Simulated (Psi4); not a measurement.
# Excited-state calculation, with input and output: SnH₃Cl (part 1 of 4)

- system: SnH₃Cl, SMILES [Cl][SnH3]
- method: TDA (PBE)/def2-SVPD, RKS, core potentials def2 (Psi4 1.11)

The geometry comes from this level: PBE0-D4/def2-TZVP.

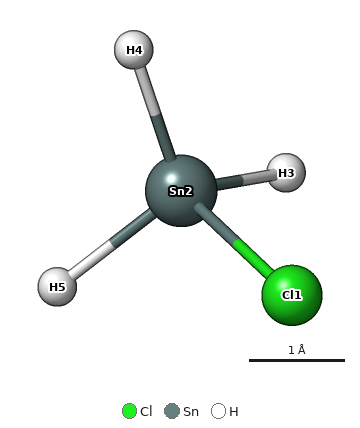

**Figure 1.** The input geometry (ball-and-stick view, seen at a tilt; atoms are numbered from 1 in the order of the input). Sticks mark near contacts. Bond lengths as drawn: Cl–Sn 2.33 Å and H–Sn 1.70 Å.

Results in brief

```csv
quantity,value
outcome,converged
total energy,−675.970504 hartree
basis functions,83
HOMO,−7.34 eV
LUMO,−1.85 eV
dipole moment,2.48 D
lowest excitation,5.71 eV
hardware,"1 thread of AMD EPYC (Zen 5), 24 GiB of memory available, shared host"
wall time,7.5 s
peak memory,0.48 GiB
```

Input (clh3sn.in)
```
memory 1600 MB

molecule {
  0 1
  Cl
  Sn 1 R2
  H 2 R3 1 A3
  H 2 R4 3 A4 1 D4
  H 2 R5 3 A5 4 D5

  R2 = 2.333742
  R3 = 1.700008
  A3 = 106.05414
  R4 = 1.700058
  A4 = 112.6596
  D4 = 115.59198
  R5 = 1.699993
  A5 = 112.66156
  D5 = 128.81151
  units angstrom
  symmetry c1
}

set {
  basis def2-SVPD
  reference rks
  scf_type disk_df
  tdscf_states 4
  tdscf_tda true
}

energy("td-pbe")
print_variables()
```

Run as:
```bash
psi4 -n 1 clh3sn.in clh3sn.out
```

Log
```
Psi4 1.11 release

   => Loading Basis Set <=

    Name: DEF2-SVPD
    Role: ORBITAL
    Keyword: BASIS

    !!!  WARNING: ECP capability is in beta. Please check occupations closely.  !!!

         ---------------------------------------------------------
                                   SCF
                              RKS Reference
                        1 Threads,   1525 MiB Core
         ---------------------------------------------------------

  ==> Geometry <==

    Molecular point group: c1
    Full point group: C1

    Geometry (in Angstrom), charge = 0, multiplicity = 1:

       Center              X                  Y                   Z               Mass
    ------------   -----------------  -----------------  -----------------  -----------------
         CL           0.000000816281     0.000000120386    -1.825891511062    34.968852682000
         SN           0.000000816281     0.000000120386     0.507850488938   119.902201630000
         H            0.000000816281    -1.633708946722     0.977980135005     1.007825032230
         H           -1.414916399057     0.816820923744     0.977967763995     1.007825032230
         H            1.414790146062     0.816869523373     0.978033145840     1.007825032230

  Running in c1 symmetry.

  Rotational constants: A =      2.08899  B =      0.10916  C =      0.10916 [cm^-1]
  Rotational constants: A =  62626.33299  B =   3272.48392  C =   3272.48052 [MHz]
  Nuclear repulsion =  114.226510920853656

  Charge       = 0
  Multiplicity = 1
  Electrons    = 42
  Nalpha       = 21
  Nbeta        = 21

  ==> Algorithm <==

  SCF Algorithm Type is DISK_DF.
  DIIS enabled.
  MOM disabled.
  Fractional occupation disabled.
  Guess Type is SAD.
  Energy threshold   = 1.00e-06
  Density threshold  = 1.00e-06
  Integral threshold = 1.00e-12

  ==> Primary Basis <==

  Basis Set: DEF2-SVPD
    Blend: DEF2-SVPD
    Number of shells: 35
    Number of basis functions: 83
    Number of Cartesian functions: 88
    Spherical Harmonics?: true
    Max angular momentum: 2

  Core potential: DEF2-SVPD
    Number of shells: 4
    Number of ECP primitives: 18
    Number of ECP core electrons: 28
    Max angular momentum: 3

  ==> DFT Potential <==

   => LibXC <=

    Version 7.1.2

   => Composite Functional: PBE <=

    PBE GGA Exchange-Correlation Functional

    Deriv               =              1
    GGA                 =           TRUE
    Meta                =          FALSE

    Exchange Hybrid     =          FALSE
    MP2 Hybrid          =          FALSE

   => Exchange Functionals <=

    1.0000     XC_GGA_X_PBE

   => Correlation Functionals <=

    1.0000     XC_GGA_C_PBE

   => LibXC Density Thresholds  <==

    XC_GGA_C_PBE:  1.00E-12
    XC_GGA_X_PBE:  1.00E-15

   => Molecular Quadrature <=

    Radial Scheme          =       TREUTLER
    Pruning Scheme         =           NONE
    Nuclear Scheme         =       TREUTLER

    Blocking Scheme        =         OCTREE
    BS radius alpha        =              1
    Pruning alpha          =              1
    Radial Points          =             75
    Spherical Points       =            302
    Total Points           =         109426
    Total Blocks           =            897
    Max Points             =            256
    Max Functions          =             83
    Weights Tolerance      =       1.00E-15

   => Loading Basis Set <=

    Name: (DEF2-SVPD AUX)
    Role: JKFIT
    Keyword: DF_BASIS_SCF

  ==> Integral Setup <==

  ==> DiskDFJK: Density-Fitted J/K Matrices <==

    J tasked:                  Yes
    K tasked:                   No
    wK tasked:                  No
    Integrals threads:           1
    Memory [MiB]:              902
    Algorithm:                Core
    Integral Cache:           NONE
    Schwarz Cutoff:          1E-12
    Fitting Condition:       1E-10

   => Auxiliary Basis Set <=

  Basis Set: (DEF2-SVPD AUX)
    Blend: DEF2-UNIVERSAL-JKFIT
    Number of shells: 102
    Number of basis functions: 400
    Number of Cartesian functions: 524
    Spherical Harmonics?: true
    Max angular momentum: 5

  Cached 100.0% of DFT collocation blocks in 0.236 [GiB].

  Minimum eigenvalue in the overlap matrix is 1.7502737248E-03.
  Reciprocal condition number of the overlap matrix is 2.8482222618E-04.
    Using symmetric orthogonalization.

  ==> Pre-Iterations <==

  SCF Guess: Superposition of Atomic Densities via on-the-fly atomic UHF (no occupation information).

   -------------------------
    Irrep   Nso     Nmo
   -------------------------
     A         83      83
   -------------------------
    Total      83      83
   -------------------------

  ==> Iterations <==

                           Total Energy        Delta E     RMS |[F,P]|

   @DF-RKS iter SAD:  -674.94932794304157   -6.74949e+02   0.00000e+00
   @DF-RKS iter   1:  -675.69855058812288   -7.49223e-01   7.61322e-03 DIIS/ADIIS
   @DF-RKS iter   2:  -675.59962237412697    9.89282e-02   9.85590e-03 DIIS/ADIIS
   @DF-RKS iter   3:  -675.96861551236634   -3.68993e-01   7.04479e-04 DIIS/ADIIS
   @DF-RKS iter   4:  -675.96957989897737   -9.64387e-04   4.69858e-04 DIIS/ADIIS
   @DF-RKS iter   5:  -675.97042844435737   -8.48545e-04   1.14660e-04 DIIS/ADIIS
   @DF-RKS iter   6:  -675.97050231320316   -7.38688e-05   1.58712e-05 DIIS
   @DF-RKS iter   7:  -675.97050354638850   -1.23319e-06   2.00633e-06 DIIS
   @DF-RKS iter   8:  -675.97050356236355   -1.59750e-08   4.09500e-07 DIIS
  Energy and wave function converged.

  ==> Post-Iterations <==

   Electrons on quadrature grid:
      Ntotal   =   42.0000004724 ; deviation = 4.724e-07

    Orbital Energies [Eh]
    ---------------------

    Doubly Occupied:

       1A   -100.635037     2A     -9.167699     3A     -6.996596
       4A     -6.988843     5A     -6.988843     6A     -4.927540
       7A     -3.311621     8A     -3.305967     9A     -3.305967
      10A     -0.977740    11A     -0.972246    12A     -0.972245
      13A     -0.967865    14A     -0.967865    15A     -0.727560
      16A     -0.489376    17A     -0.329357    18A     -0.324009
      19A     -0.324004    20A     -0.269896    21A     -0.269894

    Virtual:

      22A     -0.067815    23A     -0.041297    24A     -0.004732
      25A     -0.004726    26A      0.019997    27A      0.059468
      28A      0.059470    29A      0.078719    30A      0.078720
      31A      0.081888    32A      0.093369    33A      0.122103
      34A      0.122105    35A      0.144542    36A      0.155939
      37A      0.155943    38A      0.209044    39A      0.213325
      40A      0.213328    41A      0.225832    42A      0.239953
      43A      0.239953    44A      0.282268    45A      0.288962
      46A      0.288968    47A      0.322557    48A      0.339498
      49A      0.349524    50A      0.349525    51A      0.419899
      52A      0.419903    53A      0.472686    54A      0.555505
      55A      0.555509    56A      0.583717    57A      0.591819
      58A      0.591824    59A      0.768602    60A      0.832749
      61A      0.832757    62A      0.900400    63A      0.929656
      64A      0.929660    65A      0.959944    66A      0.959944
      67A      1.016388    68A      1.025312    69A      1.025316
      70A      1.349230    71A      1.536449    72A      1.603316
      73A      1.603341    74A      1.624915    75A      1.667647
      76A      1.667657    77A      1.709067    78A      1.925315
      79A      1.925322    80A     15.409101    81A     15.526891
      82A     15.526956    83A     51.999934

    Final Occupation by Irrep:
              A
    DOCC [    21 ]
    NA   [    21 ]
    NB   [    21 ]

  @DF-RKS Final Energy:  -675.97050356236355

   => Energetics <=

    Nuclear Repulsion Energy =            114.2265109208536558
    One-Electron Energy =               -1240.7832412628890779
    Two-Electron Energy =                 497.7529724518499847
    DFT Exchange-Correlation Energy =     -47.1667456721779743
    Empirical Dispersion Energy =           0.0000000000000000
    VV10 Nonlocal Energy =                  0.0000000000000000
    Total Energy =                       -675.9705035623635467

Computation Completed

Properties will be evaluated at   0.000000,   0.000000,   0.000000 [a0]

Properties computed using the SCF density matrix

 Multipole Moments:

 ------------------------------------------------------------------------------------
     Multipole            Electronic (a.u.)      Nuclear  (a.u.)        Total (a.u.)
 ------------------------------------------------------------------------------------

 L = 1.  Multiply by 2.5417464519 to convert [e a0] to [Debye]
 Dipole X            :          0.0002356           -0.0001769            0.0000587
 Dipole Y            :          0.0000182           -0.0000261           -0.0000079
 Dipole Z            :         32.9745284          -31.9996091            0.9749193
 Magnitude           :                                                    0.9749193

 ------------------------------------------------------------------------------------

	total time  =          2 seconds =       0.03 minutes

******************************************************************************************
**********                               WARNING                                **********
**********       The names of excited state variables changed between 1.5       **********
**********     and 1.6. For a quick solution, remove the symmetry specifier     **********
**********   from the variable name. For full details, see 'Notes on Psivars'   **********
**********                        in the documentation.                         **********
******************************************************************************************

         ---------------------------------------------------------
                         TDSCF excitation energies
         ---------------------------------------------------------

  ==> Options <==

     Residual threshold  : 1.0000e-04
     Initial guess       : denominators
     Reference           : RHF
     Solver type         : TDA (Davidson)

  ==> Requested Excitations <==

      4 singlet states with A symmetry

  ==> Seeking the lowest 4 singlet states with A symmetry

                         Generalized Davidson Solver

  ==> Options <==

    Max number of iterations        = 60
    Eigenvector tolerance           = 1.0000e-04
    Max number of expansion vectors = 800

  => Iterations <=
                           Max[D[value]]     Max[|R|]   # vectors
  DavidsonSolver iter   1:   2.32830e-01  4.00061e-02     16
  DavidsonSolver iter   2:   1.62923e-03  6.88733e-03     20
  DavidsonSolver iter   3:   5.18219e-05  3.43221e-04     24
  DavidsonSolver iter   4:   1.41268e-07  2.06906e-05     28      Converged

******************************************************************************************
**********                               WARNING                                **********
**********  Length-gauge rotatory strengths are **NOT** gauge-origin invariant  **********
******************************************************************************************

                                    Excitation Energy         Total Energy        Oscillator Strength             Rotatory Strength
     #   Sym: GS->ES (Trans)        au              eV              au          au (length)    au (velocity)    au (length)    au (velocity)
    ---- -------------------- --------------- --------------- --------------- --------------- --------------- --------------- ---------------
     1        A->A (1 A)       0.20974         5.70745        -675.76076       0.0169          0.0198          0.0000          0.0000
     2        A->A (1 A)       0.20975         5.70750        -675.76076       0.0169          0.0198         -0.0000         -0.0000
     3        A->A (1 A)       0.23183         6.30839        -675.73867       0.0040          0.0013          0.0000          0.0000
     4        A->A (1 A)       0.23183         6.30841        -675.73867       0.0040          0.0013         -0.0000         -0.0000

Contributing excitations
Only contributions with abs(coeff) > 1.00e-01 will be printed:

Excited State    1 (1 A):   0.20974 au   217.23 nm f = 0.0169
  Sums of squares: Xssq =  1.000000e+00
     21a  ->  22a    -0.990252 (98.060%)

Excited State    2 (1 A):   0.20975 au   217.23 nm f = 0.0169
  Sums of squares: Xssq =  1.000000e+00
     20a  ->  22a     0.990253 (98.060%)

Excited State    3 (1 A):   0.23183 au   196.54 nm f = 0.0040
  Sums of squares: Xssq =  1.000000e+00
     19a  ->  23a     0.111393 ( 1.241%)
     20a  ->  23a    -0.309881 ( 9.603%)
     21a  ->  23a     0.929736 (86.441%)

Excited State    4 (1 A):   0.23183 au   196.54 nm f = 0.0040
  Sums of squares: Xssq =  1.000000e+00
     18a  ->  23a     0.111368 ( 1.240%)
     20a  ->  23a     0.929742 (86.442%)
     21a  ->  23a     0.309874 ( 9.602%)

******************************************************************************************
**********                               WARNING                                **********
**********       The names of excited state variables changed between 1.5       **********
**********     and 1.6. For a quick solution, remove the symmetry specifier     **********
**********   from the variable name. For full details, see 'Notes on Psivars'   **********
**********                        in the documentation.                         **********
******************************************************************************************

  Variable Map:
  ----------------------------------------------------------------------------
  "CURRENT ENERGY"                                                   =>    -675.970503562364
  "CURRENT REFERENCE ENERGY"                                         =>    -675.970503562364
  "DD SOLVATION ENERGY"                                              =>       0.000000000000
  "DFT FUNCTIONAL TOTAL ENERGY"                                      =>    -675.970503562364
  "DFT TOTAL ENERGY"                                                 =>    -675.970503562364
  "DFT VV10 ENERGY"                                                  =>       0.000000000000
  "DFT XC ENERGY"                                                    =>     -47.166745672178
  "GRID ELECTRONS ALPHA"                                             =>      21.000000236196
  "GRID ELECTRONS BETA"                                              =>      21.000000236196
  "GRID ELECTRONS TOTAL"                                             =>      42.000000472392
  "NUCLEAR REPULSION ENERGY"                                         =>     114.226510920854
  "ONE-ELECTRON ENERGY"                                              =>   -1240.783241262889
  "PCM POLARIZATION ENERGY"                                          =>       0.000000000000
  "PE ENERGY"                                                        =>       0.000000000000
  "SCF ITERATION ENERGY"                                             =>    -675.970503562364
  "SCF ITERATIONS"                                                   =>       8.000000000000
  "SCF TOTAL ENERGY"                                                 =>    -675.970503562364
  "TD-DFT ROOT 0 (A) -> ROOT 1 (A) EXCITATION ENERGY"                =>       0.209744760196
  "TD-DFT ROOT 0 (A) -> ROOT 1 (A) OSCILLATOR STRENGTH (LEN)"        =>       0.016882508618
  "TD-DFT ROOT 0 (A) -> ROOT 1 (A) OSCILLATOR STRENGTH (VEL)"        =>       0.019808310045
  "TD-DFT ROOT 0 (A) -> ROOT 1 (A) ROTATORY STRENGTH (LEN)"          =>       0.000000173139
  "TD-DFT ROOT 0 (A) -> ROOT 1 (A) ROTATORY STRENGTH (VEL)"          =>       0.000000525580
  "TD-DFT ROOT 0 (A) -> ROOT 2 (A) EXCITATION ENERGY"                =>       0.209746708615
  "TD-DFT ROOT 0 (A) -> ROOT 2 (A) OSCILLATOR STRENGTH (LEN)"        =>       0.016884076468
  "TD-DFT ROOT 0 (A) -> ROOT 2 (A) OSCILLATOR STRENGTH (VEL)"        =>       0.019808814992
  "TD-DFT ROOT 0 (A) -> ROOT 2 (A) ROTATORY STRENGTH (LEN)"          =>      -0.000000033405
  "TD-DFT ROOT 0 (A) -> ROOT 2 (A) ROTATORY STRENGTH (VEL)"          =>      -0.000000373387
  "TD-DFT ROOT 0 (A) -> ROOT 3 (A) EXCITATION ENERGY"                =>       0.231828896671
  "TD-DFT ROOT 0 (A) -> ROOT 3 (A) OSCILLATOR STRENGTH (LEN)"        =>       0.003959539808
  "TD-DFT ROOT 0 (A) -> ROOT 3 (A) OSCILLATOR STRENGTH (VEL)"        =>       0.001330064525
  "TD-DFT ROOT 0 (A) -> ROOT 3 (A) ROTATORY STRENGTH (LEN)"          =>       0.000007265828
  "TD-DFT ROOT 0 (A) -> ROOT 3 (A) ROTATORY STRENGTH (VEL)"          =>       0.000005131553
  "TD-DFT ROOT 0 (A) -> ROOT 4 (A) EXCITATION ENERGY"                =>       0.231829692301
  "TD-DFT ROOT 0 (A) -> ROOT 4 (A) OSCILLATOR STRENGTH (LEN)"        =>       0.003958217460
  "TD-DFT ROOT 0 (A) -> ROOT 4 (A) OSCILLATOR STRENGTH (VEL)"        =>       0.001329561426
  "TD-DFT ROOT 0 (A) -> ROOT 4 (A) ROTATORY STRENGTH (LEN)"          =>      -0.000007470594
  "TD-DFT ROOT 0 (A) -> ROOT 4 (A) ROTATORY STRENGTH (VEL)"          =>      -0.000005347504
  "TD-DFT ROOT 0 (IN A) -> ROOT 1 (IN A) EXCITATION ENERGY"          =>       0.209744760196
  "TD-DFT ROOT 0 (IN A) -> ROOT 1 (IN A) OSCILLATOR STRENGTH (LEN)"  =>       0.016882508618
  "TD-DFT ROOT 0 (IN A) -> ROOT 1 (IN A) OSCILLATOR STRENGTH (VEL)"  =>       0.019808310045
  "TD-DFT ROOT 0 (IN A) -> ROOT 1 (IN A) ROTATORY STRENGTH (LEN)"    =>       0.000000173139
  "TD-DFT ROOT 0 (IN A) -> ROOT 1 (IN A) ROTATORY STRENGTH (VEL)"    =>       0.000000525580
  "TD-DFT ROOT 0 (IN A) -> ROOT 2 (IN A) EXCITATION ENERGY"          =>       0.209746708615
  "TD-DFT ROOT 0 (IN A) -> ROOT 2 (IN A) OSCILLATOR STRENGTH (LEN)"  =>       0.016884076468
  "TD-DFT ROOT 0 (IN A) -> ROOT 2 (IN A) OSCILLATOR STRENGTH (VEL)"  =>       0.019808814992
  "TD-DFT ROOT 0 (IN A) -> ROOT 2 (IN A) ROTATORY STRENGTH (LEN)"    =>      -0.000000033405
  "TD-DFT ROOT 0 (IN A) -> ROOT 2 (IN A) ROTATORY STRENGTH (VEL)"    =>      -0.000000373387
  "TD-DFT ROOT 0 (IN A) -> ROOT 3 (IN A) EXCITATION ENERGY"          =>       0.231828896671
  "TD-DFT ROOT 0 (IN A) -> ROOT 3 (IN A) OSCILLATOR STRENGTH (LEN)"  =>       0.003959539808
  "TD-DFT ROOT 0 (IN A) -> ROOT 3 (IN A) OSCILLATOR STRENGTH (VEL)"  =>       0.001330064525
```
